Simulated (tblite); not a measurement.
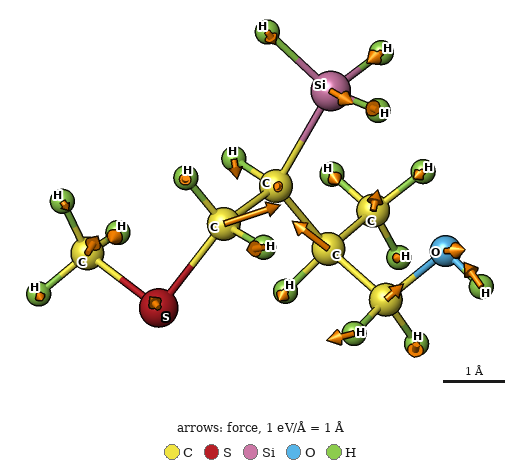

Starting geometry of C6H16OSSi with the computed forces as orange arrows. Style: ball-and-stick. Shown at a tilt.

Theory: GFN2-xTB geometry optimisation, gas phase (tblite). 

Is this structure relaxed? If not, where do the atoms go?

It isn't relaxed: the largest force vector, on a C atom, is 1.00 eV/Å. The final displacements have little in common with the starting forces (cosine between the two patterns 0.12). After 135 geometry steps the energy has fallen by 0.318 eV. The atom that moves furthest after the best rigid fit is an H atom (0.94 Å). By element the largest moves are H 0.94 Å, O 0.63 Å, Si 0.41 Å, C 0.37 Å, S 0.31 Å. Among the contacts that change: O–Si 3.254 → 2.531 Å, C–C 1.574 → 1.529 Å, C–C 1.548 → 1.518 Å, H–Si 1.482 → 1.454 Å. Bond angles that change, for instance: Si–C–H 101.2° → 106.6°, C–Si–H 107.3° → 102.4°, H–Si–H 112.2° → 116.3°. Among other motions, groups turn about C–C by about 20°. The run took 1.5 s on 1 thread of Arm Neoverse V1, with other jobs on the host.
